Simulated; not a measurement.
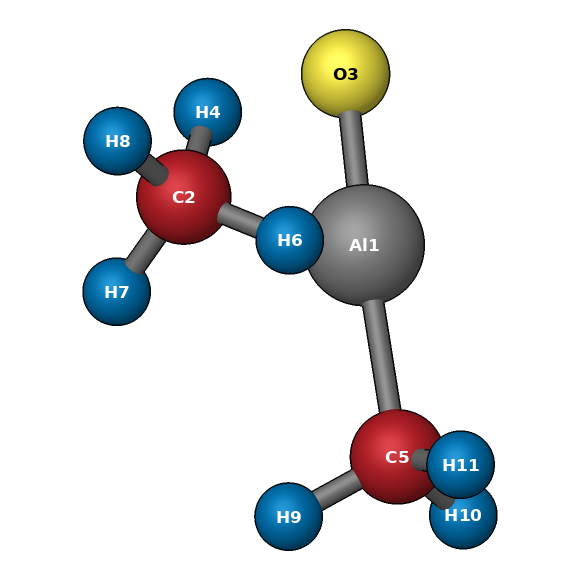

The questions are on Mulliken charges. The computed structure is the end point of a PBE0-D4/def2-TZVP optimisation. Method: RKS PBE0-D4/def2-TZVP.

Q: Which atom carries the highest charge (most positive or least negative)?

A: Al1 (0.51 e).

Q: And the lowest?

A: C2 (−0.59 e).

List the Mulliken charges.

```
atom  value (e)
 Al1       0.51
  C2      −0.59
  O3      −0.52
  H4       0.20
  C5      −0.54
  H6       0.14
  H7       0.14
  H8       0.16
  H9       0.16
 H10       0.17
 H11       0.16
```

Mulliken values depend strongly on the basis set and can even reverse the polarity of a bond.

The PBE0-D4/def2-TZVP run behind this (11 atoms in its input) needed 22 s of wall time on 4 threads (processor not recorded). The program was a development build.
